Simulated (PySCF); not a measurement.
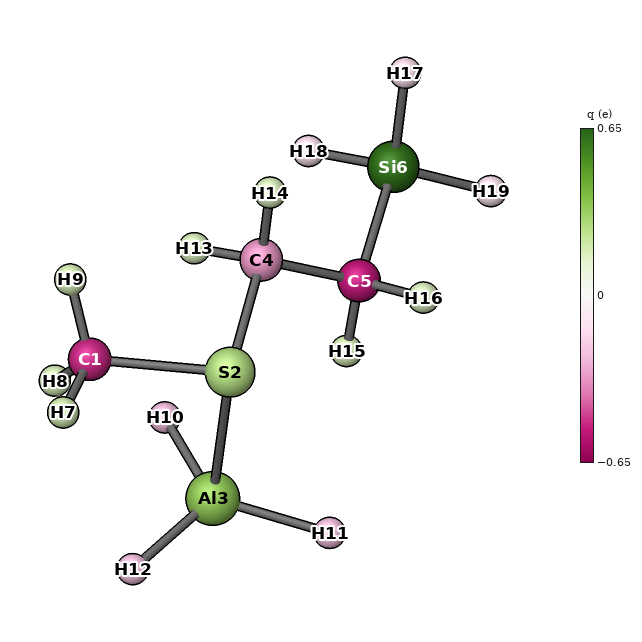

Atoms are coloured by their IAO charges. Computed geometry: GFN2-xTB optimisation. No frequency run is at hand to confirm it as a minimum. Level of theory: PBE0/pcSseg-1, gas phase (PySCF 2.14.0).

### Which atom carries the highest charge (most positive or least negative)?

Si6 (0.61 e).

### And the lowest?

C5 (−0.52 e).

Give the IAO charges atom by atom.

```
atom  value (e)
  C1      −0.50
  S2       0.26
 Al3       0.34
  C4      −0.32
  C5      −0.52
 Si6       0.61
  H7       0.18
  H8       0.17
  H9       0.16
 H10      −0.23
 H11      −0.22
 H12      −0.22
 H13       0.16
 H14       0.15
 H15       0.16
 H16       0.15
 H17      −0.12
 H18      −0.11
 H19      −0.11
```

The geometry is semi-empirical. Around Al, Si such bond lengths and angles can be off by a tenth of an ångström or more and by several degrees, and values that hang on the shape move with them.

Run time: the PBE0/pcSseg-1 NMR shielding run behind this (19 atoms in its input) took 85 s on one thread of Intel Xeon at 2.5 GHz, with a peak memory of 0.85 GiB. The host was shared with other jobs.
